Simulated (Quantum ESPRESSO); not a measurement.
# Band extrema and thermoelectric coefficients of KCuCl2 (invented, CuAu-ordered zincblende type), part 5 of 7

How do electrons and holes move in KCuCl2 (invented, CuAu-ordered zincblende type)? Find the band edges, their curvature and the transport coefficients against doping.

Quantum ESPRESSO 7.5; DFT PBEsol, scalar-relativistic, plane waves, GBRV ultrasoft pseudopotentials.

So far, gap on the ground-state mesh (eV): step 2 (a first look on a coarse mesh) 1.15; step 3 (relaxation) 1.33. The relaxed cell has a = 4.175, c = 6.209 Å (conventional setting).

## Step 6: Bands along a path

The levels are followed along a path through the zone.

A path through the symmetry points, for the eye.

bands.in reads:

```
&control
  verbosity = 'high'
   calculation = 'bands'
   prefix = 'x'
   outdir = './tmp'
   pseudo_dir = './pseudo'
/
&system
  nbnd = 31
   ibrav = 0
   nat = 4
   ntyp = 3
   ecutwfc = 45.0
   ecutrho = 270.0
   occupations = 'fixed'
/
&electrons
  diago_full_acc = .true.
  diago_thr_init = 1.0d-9
   conv_thr = 1.0d-12
   mixing_beta = 0.7
   electron_maxstep = 100
/
ATOMIC_SPECIES
 K      39.0983  K.upf
 Cu     63.5460  Cu.upf
 Cl     35.4500  Cl.upf
CELL_PARAMETERS angstrom
     4.175127744    0.000000000    0.000000000
     0.000000000    4.175127744    0.000000000
     0.000000000    0.000000000    6.209476945
ATOMIC_POSITIONS crystal
 K      0.000000000   0.000000000   0.000000000
 Cu     0.500000000   0.500000000   0.500000000
 Cl     0.000000000   0.500000000   0.331610212
 Cl     0.500000000   0.000000000   0.668389788
K_POINTS crystal
 75
   0.000000000  0.000000000  0.000000000 1
   0.000000000  0.062500000  0.000000000 1
   0.000000000  0.125000000  0.000000000 1
   0.000000000  0.187500000  0.000000000 1
   0.000000000  0.250000000  0.000000000 1
   0.000000000  0.312500000  0.000000000 1
   0.000000000  0.375000000  0.000000000 1
   0.000000000  0.437500000  0.000000000 1
      [... 67 more points cut here ...]
```

On the command line:

```bash
$ OMP_NUM_THREADS=1 mpirun -n 4 pw.x -nk 4 -in bands.in > bands.out
```

What it wrote:

```text
[banner, memory and clock lines left out]
Program PWSCF v.7.5

     Atomic positions and unit cell read from directory:
     ./tmp/x.save/

     Message from routine setup:
     using ibrav=0 with symmetry is DISCOURAGED, use correct ibrav instead

     G-vector sticks info

     bravais-lattice index     =            0
     lattice parameter (alat)  =       7.8898  a.u.
     unit-cell volume          =     730.4511 (a.u.)^3
     number of atoms/cell      =            4
     number of atomic types    =            3
     number of electrons       =        42.00
     number of Kohn-Sham states=           31
     kinetic-energy cutoff     =      45.0000  Ry
     charge density cutoff     =     270.0000  Ry
     Exchange-correlation= SLA  PW   PSX  PSC
                           (   1   4  10   8   0   0   0)

     celldm(1)=   7.889848  celldm(2)=   0.000000  celldm(3)=   0.000000
     celldm(4)=   0.000000  celldm(5)=   0.000000  celldm(6)=   0.000000

     crystal axes: (cart. coord. in units of alat)
               a(1) = (   1.000000   0.000000   0.000000 )
               a(2) = (   0.000000   1.000000   0.000000 )
               a(3) = (   0.000000   0.000000   1.487254 )

     reciprocal axes: (cart. coord. in units 2 pi/alat)
               b(1) = (  1.000000  0.000000  0.000000 )
               b(2) = (  0.000000  1.000000  0.000000 )
               b(3) = (  0.000000  0.000000  0.672380 )

     PseudoPot. # 1 for K  read from file:
     ./pseudo/K.upf
     Pseudo is Ultrasoft + core correction, Zval =  9.0
     Using radial grid of  841 points,  6 beta functions with:
                l(1) =   0
                l(2) =   0
                l(3) =   1
                l(4) =   1
                l(5) =   2
                l(6) =   2
     Q(r) pseudized with  6 coefficients,  rinner =    1.500   1.500   1.500
                                                       1.500   1.500

     PseudoPot. # 2 for Cu read from file:
     ./pseudo/Cu.upf
     Pseudo is Ultrasoft + core correction, Zval = 19.0
     Using radial grid of  867 points,  6 beta functions with:
                l(1) =   0
                l(2) =   0
                l(3) =   1
                l(4) =   1
                l(5) =   2
                l(6) =   2
     Q(r) pseudized with  8 coefficients,  rinner =    1.150   1.150   1.150
                                                       1.150   1.150

     PseudoPot. # 3 for Cl read from file:
     ./pseudo/Cl.upf
     Pseudo is Ultrasoft + core correction, Zval =  7.0
     Using radial grid of  909 points,  6 beta functions with:
                l(1) =   0
                l(2) =   0
                l(3) =   1
                l(4) =   1
                l(5) =   2
                l(6) =   2
     Q(r) pseudized with  8 coefficients,  rinner =    1.300   1.300   1.300
                                                       1.300   1.300

     atomic species   valence    mass     pseudopotential
     K                 9.00    39.09830     K ( 1.00)
     Cu               19.00    63.54600     Cu( 1.00)
     Cl                7.00    35.45000     Cl( 1.00)

      8 Sym. Ops. (no inversion) found

   Cartesian axes

     site n.     atom                  positions (alat units)
         1        K      tau(   1) = (   0.0000000   0.0000000   0.0000000  )
         2        Cu     tau(   2) = (   0.5000000   0.5000000   0.7436272  )
         3        Cl     tau(   3) = (   0.0000000   0.5000000   0.4931887  )
         4        Cl     tau(   4) = (   0.5000000   0.0000000   0.9940656  )

   Crystallographic axes

     site n.     atom                  positions (cryst. coord.)
         1        K      tau(   1) = (  0.0000000  0.0000000  0.0000000  )
         2        Cu     tau(   2) = (  0.5000000  0.5000000  0.5000000  )
         3        Cl     tau(   3) = (  0.0000000  0.5000000  0.3316102  )
         4        Cl     tau(   4) = (  0.5000000  0.0000000  0.6683898  )

     number of k points=    75
                       cart. coord. in units 2pi/alat
        k(    1) = (   0.0000000   0.0000000   0.0000000), wk =   0.0266667
        k(    2) = (   0.0000000   0.0625000   0.0000000), wk =   0.0266667
        k(    3) = (   0.0000000   0.1250000   0.0000000), wk =   0.0266667
        k(    4) = (   0.0000000   0.1875000   0.0000000), wk =   0.0266667
        k(    5) = (   0.0000000   0.2500000   0.0000000), wk =   0.0266667
        k(    6) = (   0.0000000   0.3125000   0.0000000), wk =   0.0266667
        [...]

                       cryst. coord.
        k(    1) = (   0.0000000   0.0000000   0.0000000), wk =   0.0266667
        k(    2) = (   0.0000000   0.0625000   0.0000000), wk =   0.0266667
        k(    3) = (   0.0000000   0.1250000   0.0000000), wk =   0.0266667
        k(    4) = (   0.0000000   0.1875000   0.0000000), wk =   0.0266667
        k(    5) = (   0.0000000   0.2500000   0.0000000), wk =   0.0266667
        k(    6) = (   0.0000000   0.3125000   0.0000000), wk =   0.0266667
        [...]

     Dense  grid:    54741 G-vectors     FFT dimensions: (  45,  45,  64)

     Smooth grid:    29775 G-vectors     FFT dimensions: (  36,  36,  54)

     Dynamical RAM for                 wfc:       1.76 MB

     Dynamical RAM for     wfc (w. buffer):       1.76 MB

     Dynamical RAM for           str. fact:       2.51 MB

     Dynamical RAM for           local pot:       0.00 MB

     Dynamical RAM for          nlocal pot:       4.09 MB

     Dynamical RAM for                qrad:       3.96 MB

     Dynamical RAM for          rho,v,vnew:       5.47 MB

     Dynamical RAM for           G-vectors:       3.36 MB

     Dynamical RAM for          h,s,v(r/c):       0.18 MB

     Dynamical RAM for          <psi|beta>:       0.03 MB

     Dynamical RAM for                 psi:       3.52 MB

     Dynamical RAM for                hpsi:       3.52 MB

     Dynamical RAM for                spsi:       3.52 MB

     Dynamical RAM for      wfcinit/wfcrot:       3.55 MB

     Dynamical RAM for           addusdens:      39.88 MB

     The potential is recalculated from file :
     ./tmp/x.save/charge-density

     negative rho (up, down):  2.892E-02 0.000E+00
     Starting wfcs are   29 randomized atomic wfcs +    2 random wfcs

     Band Structure Calculation
     Davidson diagonalization with overlap

     Computing kpt #:     1  of    19 on this pool

     Computing kpt #:     2  of    19 on this pool

     Computing kpt #:     3  of    19 on this pool

     Computing kpt #:     4  of    19 on this pool

     Computing kpt #:     5  of    19 on this pool

     Computing kpt #:     6  of    19 on this pool

     Computing kpt #:     7  of    19 on this pool

     Computing kpt #:     8  of    19 on this pool

     Computing kpt #:     9  of    19 on this pool

     Computing kpt #:    10  of    19 on this pool

     Computing kpt #:    11  of    19 on this pool

     Computing kpt #:    12  of    19 on this pool

     Computing kpt #:    13  of    19 on this pool

     Computing kpt #:    14  of    19 on this pool

     Computing kpt #:    15  of    19 on this pool

     Computing kpt #:    16  of    19 on this pool

     Computing kpt #:    17  of    19 on this pool

     Computing kpt #:    18  of    19 on this pool

     Computing kpt #:    19  of    19 on this pool

     ethr =  1.00E-09,  avg # of iterations = 74.4

     End of band structure calculation

          k = 0.0000 0.0000 0.0000 (  3725 PWs)   bands (ev):

  -106.0167 -63.6669 -63.5842 -63.5842 -25.6534 -11.3377 -11.0408  -9.2340
    -9.2340  -8.9591  -0.2628  -0.1358  -0.1358   0.5052   1.1394   1.1394
     3.2580   3.4501   4.1949   4.1949   4.2859   5.6541   7.5904   9.3590
     9.6087  11.5281  11.9811  11.9811  12.2995  12.7354  12.7354

          k = 0.0000 0.0625 0.0000 (  3723 PWs)   bands (ev):

  -106.0167 -63.6669 -63.5842 -63.5842 -25.6531 -11.3323 -11.0407  -9.2364
    -9.2335  -8.9617  -0.3159  -0.1327  -0.1067   0.5055   1.1229   1.1364
     3.2683   3.4454   4.1170   4.1896   4.3140   5.7374   7.6480   9.4123
     9.6075  11.4970  11.9275  11.9746  12.2388  12.7383  12.7486

          k = 0.0000 0.1250 0.0000 (  3723 PWs)   bands (ev):

  -106.0167 -63.6669 -63.5842 -63.5842 -25.6522 -11.3167 -11.0408  -9.2423
    -9.2322  -8.9701  -0.4348  -0.1238  -0.0542   0.5030   1.0821   1.1278
     3.2985   3.4305   3.9809   4.1737   4.3265   5.9584   7.8077   9.5445
     9.6149  11.4457  11.7860  11.9644  12.1133  12.7122  12.7142

          k = 0.0000 0.1875 0.0000 (  3727 PWs)   bands (ev):

  -106.0167 -63.6669 -63.5843 -63.5842 -25.6509 -11.2925 -11.0418  -9.2487
    -9.2303  -8.9848  -0.5887  -0.1103   0.0038   0.4906   1.0388   1.1147
     3.3464   3.4039   3.8385   4.1472   4.3155   6.2652   8.0332   9.5367
     9.8040  11.4464  11.6078  11.9668  11.9721  12.5664  12.6085

     [... levels at further points cut ...]
          k = 0.5000 0.5000 0.3362 (  3680 PWs)   bands (ev):

  -106.0167 -63.6669 -63.5843 -63.5843 -25.6376 -11.0492 -11.0492  -9.2148
    -9.2148  -9.2016  -1.4677  -0.1940   0.0467   0.6932   0.6932   1.2365
     3.2054   3.2054   3.2069   3.7232   3.8559   8.8006   8.8837   8.8837
    10.6001  12.1502  12.1502  12.2710  12.3054  13.4028  13.8641

     XML data file, pseudopotentials, collected wavefunctions
```

It took 52 s on 4 MPI ranks of Arm Neoverse V2, shared host; peak memory 0.1 GiB.

Electronic bands along the path, in eV, zero at the Fermi or highest occupied level of the dense run; v1 is the highest filled band, c1 the lowest empty one:

```tsv
point	v4	v3	v2	v1	c1	c2	c3	c4
Γ	-0.89	-0.14	-0.14	-0.05	1.31	3.25	5.02	5.27
X	-0.90	-0.70	-0.39	-0.10	3.51	4.32	4.49	6.24
M	-1.13	-1.13	-0.54	-0.51	3.98	4.36	4.36	6.63
Γ	-0.89	-0.14	-0.14	-0.05	1.31	3.25	5.02	5.27
Z	-0.92	-0.16	-0.12	-0.12	2.71	2.95	4.72	5.57
R	-0.90	-0.69	-0.37	-0.08	2.96	4.93	5.22	5.84
A	-1.13	-1.13	-0.62	-0.48	4.46	4.54	4.54	6.26
Z	-0.92	-0.16	-0.12	-0.12	2.71	2.95	4.72	5.57
jump to X	-0.90	-0.70	-0.39	-0.10	3.51	4.32	4.49	6.24
R	-0.90	-0.69	-0.37	-0.08	2.96	4.93	5.22	5.84
jump to M	-1.13	-1.13	-0.54	-0.51	3.98	4.36	4.36	6.63
A	-1.13	-1.13	-0.62	-0.48	4.46	4.54	4.54	6.26
```

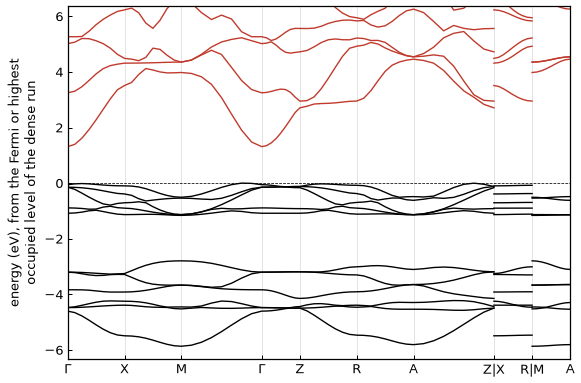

Electronic bands along the path; lines of filled and empty bands in two colours.

The path shows an indirect gap of 1.31 eV (valence top between M and Γ, conduction bottom at Γ). The least direct gap is 1.37 eV.

## Step 7: Locating the extrema

An extremum need not lie on a mesh point. Small steps around each candidate give slope and curvature, and a Newton step moves towards the true extremum.

Changes to bands.in since step 6:

```diff
@@ -37,11 +37,11 @@
 K_POINTS crystal
- 75
-   0.000000000  0.000000000  0.000000000 1
-   0.000000000  0.062500000  0.000000000 1
-   0.000000000  0.125000000  0.000000000 1
-   0.000000000  0.187500000  0.000000000 1
-   0.000000000  0.250000000  0.000000000 1
-   0.000000000  0.312500000  0.000000000 1
-   0.000000000  0.375000000  0.000000000 1
-   0.000000000  0.437500000  0.000000000 1
-      [... 67 more points cut here ...]
+ 38
+   0.071428571  0.142857143  0.000000000 1
+   0.105047568  0.142857143  0.000000000 1
+   0.071428571  0.176476140  0.000000000 1
+   0.071428571  0.142857143  0.050000000 1
+   0.095200792  0.166629364  0.000000000 1
+   0.095200792  0.119084922  0.000000000 1
+   0.095200792  0.142857143  0.035355339 1
+   0.095200792  0.142857143 -0.035355339 1
+      [... 30 more points cut here ...]
```

What it wrote:

```text
[banner, memory and clock lines left out]
Program PWSCF v.7.5

     Atomic positions and unit cell read from directory:
     ./tmp/x.save/

     Message from routine setup:
     using ibrav=0 with symmetry is DISCOURAGED, use correct ibrav instead

     G-vector sticks info

     bravais-lattice index     =            0
     lattice parameter (alat)  =       7.8898  a.u.
     unit-cell volume          =     730.4511 (a.u.)^3
     number of atoms/cell      =            4
     number of atomic types    =            3
     number of electrons       =        42.00
     number of Kohn-Sham states=           31
     kinetic-energy cutoff     =      45.0000  Ry
     charge density cutoff     =     270.0000  Ry
     Exchange-correlation= SLA  PW   PSX  PSC
                           (   1   4  10   8   0   0   0)

     celldm(1)=   7.889848  celldm(2)=   0.000000  celldm(3)=   0.000000
     celldm(4)=   0.000000  celldm(5)=   0.000000  celldm(6)=   0.000000

     crystal axes: (cart. coord. in units of alat)
               a(1) = (   1.000000   0.000000   0.000000 )
               a(2) = (   0.000000   1.000000   0.000000 )
               a(3) = (   0.000000   0.000000   1.487254 )

     reciprocal axes: (cart. coord. in units 2 pi/alat)
               b(1) = (  1.000000  0.000000  0.000000 )
               b(2) = (  0.000000  1.000000  0.000000 )
               b(3) = (  0.000000  0.000000  0.672380 )

     PseudoPot. # 1 for K  read from file:
     ./pseudo/K.upf
     Pseudo is Ultrasoft + core correction, Zval =  9.0
     Using radial grid of  841 points,  6 beta functions with:
                l(1) =   0
                l(2) =   0
                l(3) =   1
                l(4) =   1
                l(5) =   2
                l(6) =   2
     Q(r) pseudized with  6 coefficients,  rinner =    1.500   1.500   1.500
                                                       1.500   1.500

     PseudoPot. # 2 for Cu read from file:
     ./pseudo/Cu.upf
     Pseudo is Ultrasoft + core correction, Zval = 19.0
     Using radial grid of  867 points,  6 beta functions with:
                l(1) =   0
                l(2) =   0
                l(3) =   1
                l(4) =   1
                l(5) =   2
                l(6) =   2
     Q(r) pseudized with  8 coefficients,  rinner =    1.150   1.150   1.150
                                                       1.150   1.150

     PseudoPot. # 3 for Cl read from file:
     ./pseudo/Cl.upf
     Pseudo is Ultrasoft + core correction, Zval =  7.0
     Using radial grid of  909 points,  6 beta functions with:
                l(1) =   0
                l(2) =   0
                l(3) =   1
                l(4) =   1
                l(5) =   2
                l(6) =   2
     Q(r) pseudized with  8 coefficients,  rinner =    1.300   1.300   1.300
                                                       1.300   1.300

     atomic species   valence    mass     pseudopotential
     K                 9.00    39.09830     K ( 1.00)
     Cu               19.00    63.54600     Cu( 1.00)
     Cl                7.00    35.45000     Cl( 1.00)

      8 Sym. Ops. (no inversion) found

   Cartesian axes

     site n.     atom                  positions (alat units)
         1        K      tau(   1) = (   0.0000000   0.0000000   0.0000000  )
         2        Cu     tau(   2) = (   0.5000000   0.5000000   0.7436272  )
         3        Cl     tau(   3) = (   0.0000000   0.5000000   0.4931887  )
         4        Cl     tau(   4) = (   0.5000000   0.0000000   0.9940656  )

   Crystallographic axes

     site n.     atom                  positions (cryst. coord.)
         1        K      tau(   1) = (  0.0000000  0.0000000  0.0000000  )
         2        Cu     tau(   2) = (  0.5000000  0.5000000  0.5000000  )
         3        Cl     tau(   3) = (  0.0000000  0.5000000  0.3316102  )
         4        Cl     tau(   4) = (  0.5000000  0.0000000  0.6683898  )

     number of k points=    38
                       cart. coord. in units 2pi/alat
        k(    1) = (   0.0714286   0.1428571   0.0000000), wk =   0.0526316
        k(    2) = (   0.1050476   0.1428571   0.0000000), wk =   0.0526316
        k(    3) = (   0.0714286   0.1764761   0.0000000), wk =   0.0526316
        k(    4) = (   0.0714286   0.1428571   0.0336190), wk =   0.0526316
        k(    5) = (   0.0952008   0.1666294   0.0000000), wk =   0.0526316
        k(    6) = (   0.0952008   0.1190849   0.0000000), wk =   0.0526316
        [...]

                       cryst. coord.
        k(    1) = (   0.0714286   0.1428571   0.0000000), wk =   0.0526316
        k(    2) = (   0.1050476   0.1428571   0.0000000), wk =   0.0526316
        k(    3) = (   0.0714286   0.1764761   0.0000000), wk =   0.0526316
        k(    4) = (   0.0714286   0.1428571   0.0500000), wk =   0.0526316
        k(    5) = (   0.0952008   0.1666294   0.0000000), wk =   0.0526316
        k(    6) = (   0.0952008   0.1190849   0.0000000), wk =   0.0526316
        [...]

     Dense  grid:    54741 G-vectors     FFT dimensions: (  45,  45,  64)

     Smooth grid:    29775 G-vectors     FFT dimensions: (  36,  36,  54)

     Dynamical RAM for                 wfc:       1.76 MB

     Dynamical RAM for     wfc (w. buffer):       1.76 MB

     Dynamical RAM for           str. fact:       2.51 MB

     Dynamical RAM for           local pot:       0.00 MB

     Dynamical RAM for          nlocal pot:       4.09 MB

     Dynamical RAM for                qrad:       3.96 MB

     Dynamical RAM for          rho,v,vnew:       5.47 MB

     Dynamical RAM for           G-vectors:       3.36 MB

     Dynamical RAM for          h,s,v(r/c):       0.18 MB

     Dynamical RAM for          <psi|beta>:       0.03 MB

     Dynamical RAM for                 psi:       3.52 MB

     Dynamical RAM for                hpsi:       3.52 MB

     Dynamical RAM for                spsi:       3.52 MB

     Dynamical RAM for      wfcinit/wfcrot:       3.55 MB

     Dynamical RAM for           addusdens:      39.88 MB

     The potential is recalculated from file :
     ./tmp/x.save/charge-density

     negative rho (up, down):  2.892E-02 0.000E+00
     Starting wfcs are   29 randomized atomic wfcs +    2 random wfcs

     Band Structure Calculation
     Davidson diagonalization with overlap

     Computing kpt #:     1  of    10 on this pool

     Computing kpt #:     2  of    10 on this pool

     Computing kpt #:     3  of    10 on this pool

     Computing kpt #:     4  of    10 on this pool

     Computing kpt #:     5  of    10 on this pool

     Computing kpt #:     6  of    10 on this pool

     Computing kpt #:     7  of    10 on this pool

     Computing kpt #:     8  of    10 on this pool

     Computing kpt #:     9  of    10 on this pool

     Computing kpt #:    10  of    10 on this pool

     ethr =  1.00E-09,  avg # of iterations = 74.8

     End of band structure calculation

          k = 0.0714 0.1429 0.0000 (  3739 PWs)   bands (ev):

  -106.0167 -63.6669 -63.5843 -63.5842 -25.6515 -11.3038 -11.0407  -9.2453
    -9.2332  -8.9767  -0.5054  -0.1393  -0.0149   0.5053   0.9847   1.1854
     3.3172   3.4212   3.9276   4.0969   4.3392   6.1397   7.9451   9.5677
     9.7114  11.3497  11.5952  11.9787  11.9998  12.7244  12.8302

          k = 0.1050 0.1429 0.0000 (  3738 PWs)   bands (ev):

  -106.0167 -63.6669 -63.5843 -63.5843 -25.6511 -11.2961 -11.0406  -9.2470
    -9.2340  -8.9804  -0.5415  -0.1505   0.0046   0.5095   0.9311   1.2147
     3.3247   3.4178   3.9084   4.0434   4.3403   6.2473   8.0308   9.5674
     9.7872  11.2723  11.4622  11.9204  12.0184  12.7638  12.9061

          k = 0.0714 0.1765 0.0000 (  3724 PWs)   bands (ev):

  -106.0167 -63.6669 -63.5843 -63.5842 -25.6508 -11.2906 -11.0412  -9.2487
    -9.2322  -8.9845  -0.5845  -0.1323   0.0127   0.4999   0.9520   1.1886
     3.3395   3.4091   3.8533   4.0834   4.3293   6.3050   8.0693   9.5489
     9.8306  11.3116  11.4944  11.9178  12.0048  12.6645  12.8046

          k = 0.0714 0.1429 0.0336 (  3727 PWs)   bands (ev):

  -106.0167 -63.6669 -63.5843 -63.5842 -25.6515 -11.3086 -11.0351  -9.2453
    -9.2331  -8.9775  -0.5048  -0.1404  -0.0141   0.4992   0.9878   1.1854
     3.3173   3.4208   3.9273   4.0977   4.3386   6.1564   7.9514   9.5487
     9.7185  11.3363  11.6030  11.9461  12.0266  12.6915  12.8644

     [... levels at further points cut ...]
          k = 0.1429 0.1191-0.3124 (  3724 PWs)   bands (ev):

  -106.0167 -63.6669 -63.5843 -63.5842 -25.6508 -11.4132 -10.8908  -9.2491
    -9.2280  -9.0142  -0.5333  -0.2126   0.0784   0.2717   1.0345   1.2132
     3.3335   3.4044   3.8772   4.0633   4.3388   7.3587   7.6524   9.4706
     9.8801  10.9482  11.1394  11.6347  11.9078  12.1820  13.0255

     XML data file, pseudopotentials, collected wavefunctions
```

The job ended after 27 s (4 MPI ranks; peak memory 0.1 GiB; 1.8 min of CPU time).

(Continued in part 6 of 7.)

[Launcher and loader lines and one remark on files are left out of these logs.]

[Logs are printed without paths, hosts, clocks, repeated set-up lines and the standing remarks that a program may print on its own settings, such as how far it seeks lower states.]

[Hosts, paths, dates, database ids (printed as entryN), source tags and the programs' standing remarks are cut or masked in the printed files.]
